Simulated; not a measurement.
A series of calculations on AlNH₆

### Relaxation

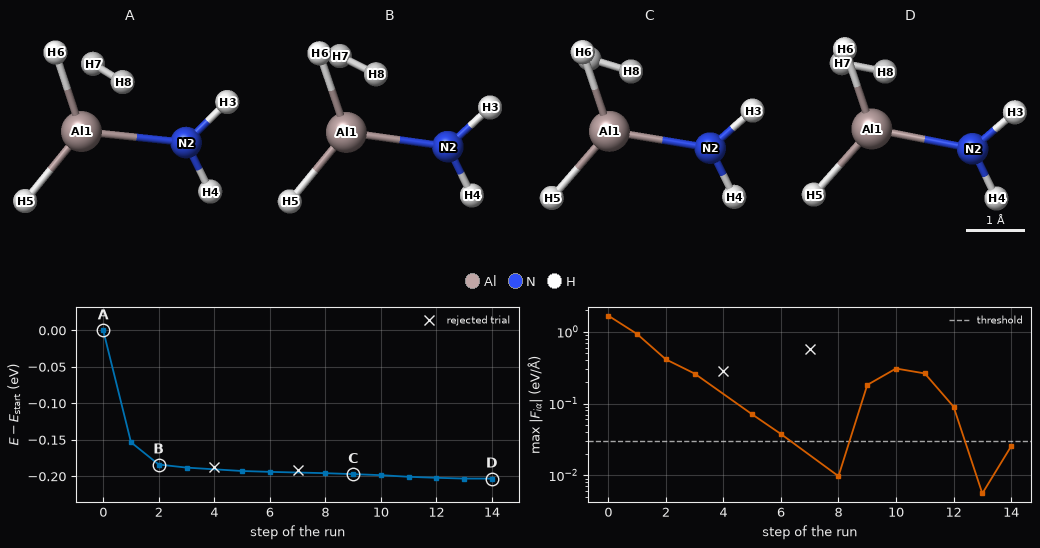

Frames of a relaxation of AlNH6, marked on the history of the run. A ball-and-stick model, seen from a free direction.

The run was meant to prepare an end point of a later path (reaction) calculation, from a guessed geometry; whether the relaxed structure still is that end point isn't judged here.

Level of theory: RKS PBE0/def2-SVP. (no spin polarisation; force threshold 0.03 eV/Å; at most 50 steps)

What happens along the run?

The atom that moves furthest after the best rigid fit is H7 (0.54 Å). Largest moves by element: H 0.54 Å, N 0.27 Å, Al 0.22 Å. Some distances before and after: Al1–N2 1.863 → 1.776 Å, H7–H8 0.723 → 0.762 Å, Al1–H5 1.582 → 1.588 Å. Over 12 accepted moves (14 points after the start) the energy falls by 0.203 eV. Largest force component: 1.7 eV/Å at the start, 0.025 eV/Å at the end. The line search rejected the trial steps at points 4, 7 of the run, counted from 0. The forces were under the threshold at step 8 (counted from 0), but the run went on from there. Cost: 12 s on 1 thread of Intel(R) Xeon(R) 6975P-C (Granite Rapids), on a shared host, peak memory 0.13 GiB. From step 0 to 2: H atoms move most (0.34 Å), energy −0.184 eV. From step 2 to 9: H7 moves most (0.19 Å), energy −0.013 eV. From step 9 to 14: H7 moves most (0.24 Å), energy −0.006 eV.

Limits of the set-up: the start holds two separate molecules, 2.3 Å apart at their closest, whose relative position is a soft coordinate and is computed without a dispersion correction.

### Relaxation

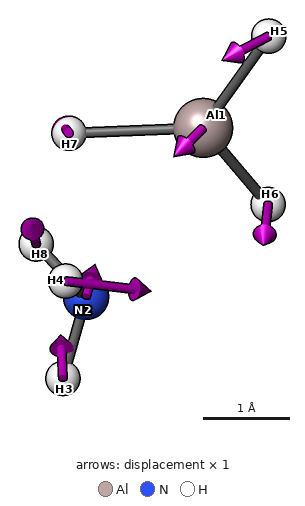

A relaxation of AlNH6. The starting structure is drawn; purple arrows show the displacements, at their true length. The two geometries are superimposed by the best rigid fit.

The picture is a ball-and-stick view, seen from a free direction.

The run was meant to prepare an end point of a later path (reaction) calculation, from a guessed geometry; whether the relaxed structure still is that end point isn't judged here.

Computed with RKS PBE0/def2-SVP. Settings: no spin polarisation; force threshold 0.03 eV/Å; at most 50 steps.

Question: Describe the change and its energy.

Answer: The energy falls by 27.0 kcal/mol in 17 accepted moves (21 points after the start). Largest force component: 0.96 eV/Å at the start, 0.0027 eV/Å at the end. The line search rejected the trial steps at points 7, 9, 13, 17 of the run, counted from 0. The forces were under the threshold at step 6 (counted from 0), but the run went on from there. The largest move after the best rigid fit is that of H4, 1.17 Å. Largest moves by element: H 1.17 Å, Al 0.56 Å, N 0.51 Å. Near-neighbour distances that change, for instance: Al1–N2 3.099 → 2.076 Å, Al1–H7 1.575 → 1.607 Å, N2–H8 1.038 → 1.021 Å, Al1–H5 1.591 → 1.607 Å. New bonds form, among them: Al1–N2 (3.10 → 2.08 Å). Bond angles that change, for instance: H5–Al1–H6 121.7° → 117.5°.

### Path

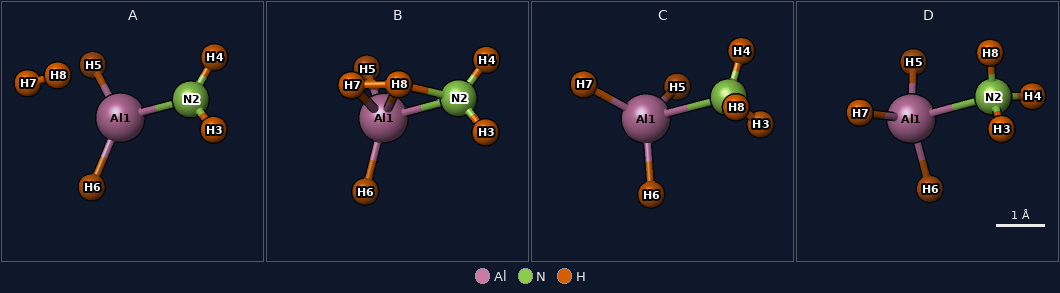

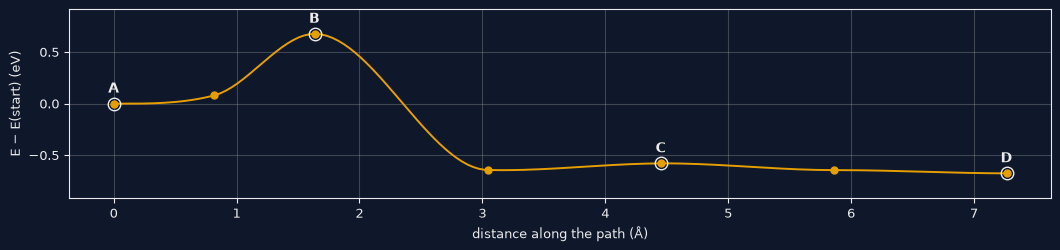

NEB run on AlNH6, made up at the start of AlNH$_{4}$ and H2. Images are numbered from 0 (start) to 6 (end). Frames A to D are images 0, 2, 4, 6. The picture is a ball-and-stick view, seen from a free direction.

Method: RKS PBE0/def2-SVP. Settings: 5 movable images; climbing image; force threshold 0.03 eV/Å; iteration limit 60; starting path through a guess of the saddle point.

Q: What happens along the path, and what is the barrier?

A: The energy climbs by 0.68 eV to image 2 and then falls by 1.35 eV, so the end point sits at −0.68 eV. The profile has 2 maxima (images 2, 4) with a dip at image 3 (−0.64 eV), so the process runs in steps. The path has more than one stage, and so few images may leave a stage unresolved. Breaking: H7–H8 (0.76 → 0.99 at the top → 3.02 Å). Forming: Al1–H7 (2.63 → 1.83 at the top → 1.61 Å), N2–H8 (3.04 → 1.44 at the top → 1.02 Å). The band converged in 44 iterations. The largest component of the band force went from 9.2 to 0.011 eV/Å. The climbing image converged on the top of the path. Its vibrational analysis gives one imaginary mode (1185i cm⁻¹), as a transition state must have.

Limits of the set-up: the start holds two separate molecules, 2.6 Å apart at their closest, whose relative position is a soft coordinate and is computed without a dispersion correction.
